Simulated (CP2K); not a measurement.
Consider trioxane at its PBE geometry (Å).

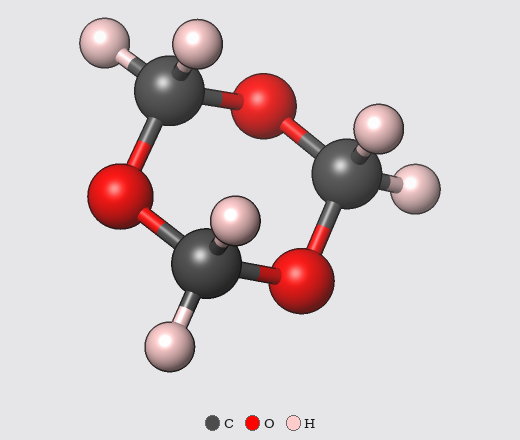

The molecule (carbon dark grey, oxygen red, hydrogen pink).

```xyz
12

C     1.2808   -0.0076    0.3878
O     0.4108    0.9094    1.0473
C    -0.7816    1.0516    0.2879
O    -1.4331   -0.2007    0.1240
C    -0.5387   -1.1072   -0.5213
O     0.6697   -1.2847    0.2179
H     2.1597   -0.1449    1.0252
H     1.5638    0.4008   -0.6057
H    -0.5414    1.4822   -0.7077
H    -1.4555    1.7046    0.8512
H    -0.2960   -0.7245   -1.5351
H    -1.0386   -2.0790   -0.5713
```

Method: CP2K XAS_TDP, all-electron GAPW, PBEh(45%), aug-cc-pVDZ, TDA, GW2X-corrected core level, no relativity.

Q: Where do the C K-edge lines lie, and how strong are they?

Leading lines: C1 293.05 eV. The leading line of an atom is its first one with 35 % of the strongest within 2.5 eV of its lowest line over the strength cut. Core ionisation energies at this level: C1 295.32 eV.

The first six lines of each atom with a strength over 0.0015:

```csv
atom,energy (eV),states,"strength, one atom",above the computed threshold
"C1 (bonded to 2 O and 2 H), 3 alike",293.05,1,0.0274,
,293.35,1,0.0423,
,293.61,1,0.0255,
,294.16,1,0.0162,
,294.50,1,0.0022,
,294.71,1,0.0036,
```

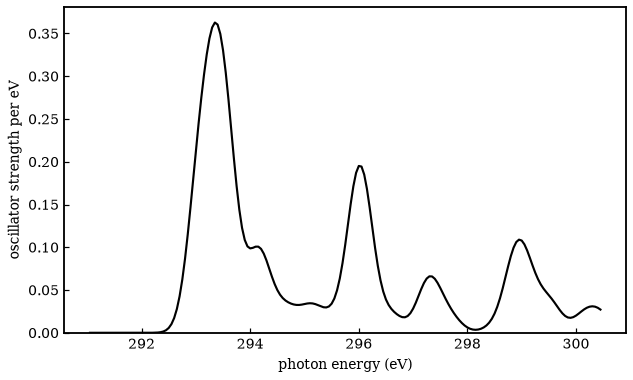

All atoms added, broadened by 0.5 eV.

Lines are vertical, at one geometry, with no vibrational structure. GW2X ionisation energies and lines can be off by 1 to 2 eV either way, and a good line position may hide errors that cancel. These values hold no scalar relativity, about 0.1 eV for C 1s. Rydberg lines, and the discretised continuum above threshold, depend on the basis and the box.

Measured cost: 25 s on 2 threads of Arm Neoverse V1, shared host (CP2K, core-level spectrum, PBEh(45%), all-electron, C3H6O3, 12 atoms, basis aug-cc-pVDZ).

[Banner, clock and machine lines of the logs are left out without a mark of their own.]

[Logs are printed without paths, hosts, clocks, repeated set-up lines and the standing remarks that a program may print on its own settings, such as how far it seeks lower states.]

[Hosts, paths, dates, database ids (printed as entryN), source tags and the programs' standing remarks are cut or masked in the printed files.]
